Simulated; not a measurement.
# Where Mg sits on Pt(111)

Mg atoms on one face of a Pt(111) slab of four planes, one for every four atoms of the outermost plane. The atoms were relaxed with PBE. Deeper planes are drawn paler.

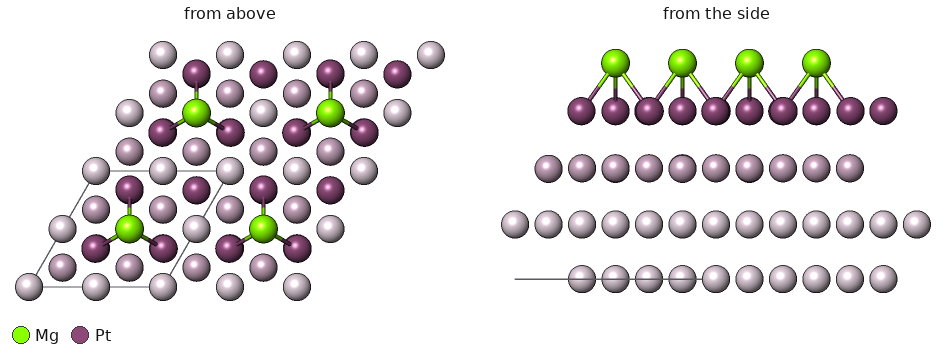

Each Mg sits in a hollow between three atoms, 1.99 Å above the outermost plane of Pt, with Mg–Pt distances of 2.57 Å. No atom of the second plane lies below it, which makes it the fcc hollow. Whether another site would be lower in energy isn't told by this run.

Run time: 2.9 min on 4 threads of Arm Neoverse V1, shared host (relaxation of atoms and DOS, PBE, MgPt16, 17 atoms, k-mesh 6×6×1, cutoff 420 eV).
